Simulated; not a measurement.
# C6H15AlO3: what the fields show

```xyz
25

C     1.1850   -2.6544   -1.3918
C     0.7210   -2.8175    0.0392
O    -0.0649   -1.7381    0.4710
Al    0.1836   -0.0799    0.5964
O    -1.0619    0.9174    1.1279
C    -2.4043    0.6993    1.4746
C    -3.2097    0.1383    0.3230
O     1.6848    0.5786    0.2211
C     2.1943    1.8857    0.1819
C     1.4447    2.7645   -0.7956
H     1.8128   -1.7648   -1.4931
H     1.7695   -3.5218   -1.7101
H     0.3284   -2.5552   -2.0635
H     1.5910   -2.9396    0.6974
H     0.1187   -3.7283    0.1346
H    -2.8272    1.6590    1.7931
H    -2.4688    0.0203    2.3348
H    -4.2565    0.0075    0.6104
H    -3.1731    0.8139   -0.5353
H    -2.8165   -0.8355    0.0180
H     2.1614    2.3360    1.1826
H     3.2502    1.8240   -0.1056
H     1.4868    2.3406   -1.8021
H     0.3961    2.8595   -0.5003
H     1.8811    3.7664   -0.8284
```

Geometry: PBE0-D4/def2-TZVP.

Method: RKS PBE0-D4/def2-TZVPP.

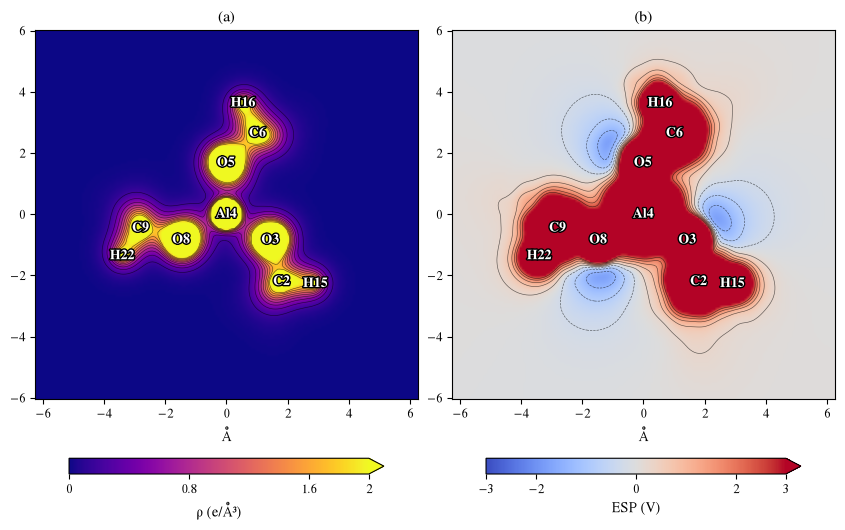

Figure 1. (a) electron density; (b) electrostatic potential on the plane of atoms O5, Al4 and O8.

**What do the fields say about this system?**

The section cuts through C, O, Al and H sites. C–O (1.40 Å): ρ at the midpoint is about 2.1 e/Å³, with its minimum of 1.7 e/Å³ about 0.5 Å from C. Al–O (1.68 Å): the density is about 0.92 e/Å³ at the midpoint. C–H (1.10 Å): ρ at the midpoint is about 2 e/Å³. In this plane, outside the dense part of the molecule, the potential is most negative (−1.7 V) near O3, O5 and O8.

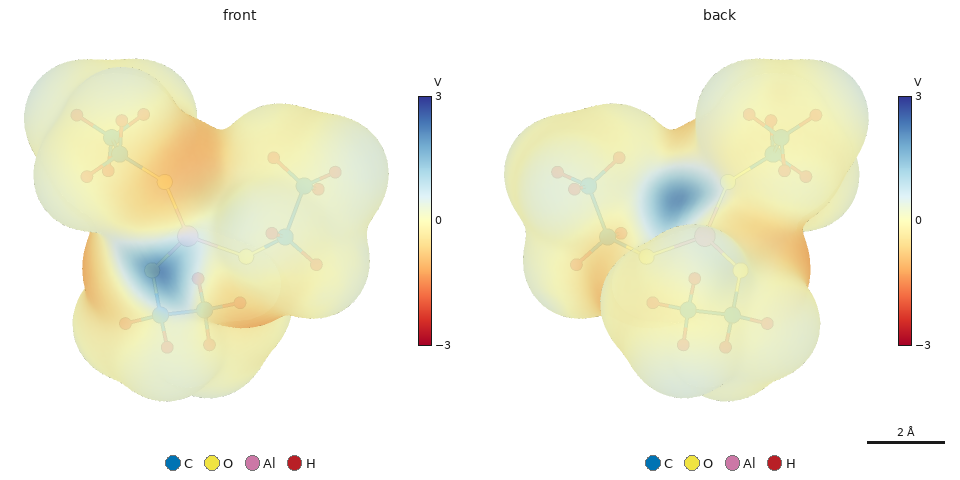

Figure 2. The molecular electrostatic potential painted on the density surface at 0.001 e/bohr³, seen from the front and from behind; red is negative and blue positive.

**Which sites attract a positive test charge, and which a negative one?**

A positive charge is drawn to the negative regions and a negative charge to the positive ones. The most negative region (about −1.0 V) lies over O3, O5 and O8, the most positive (about +1.9 V) over Al4.

The PBE0-D4/def2-TZVPP single point behind this (25 atoms in its input) took 10 s of wall time on one NVIDIA H100 GPU, with 4 threads of AMD EPYC 7R13. The command was `dft run in.yaml --threads 4 --pin off --events-out ev --progress --plain --max-ram 41984MiB --backend cuda --devices 0, --max-vram 37GiB`. The host and GPU were shared, and the program was a development build.
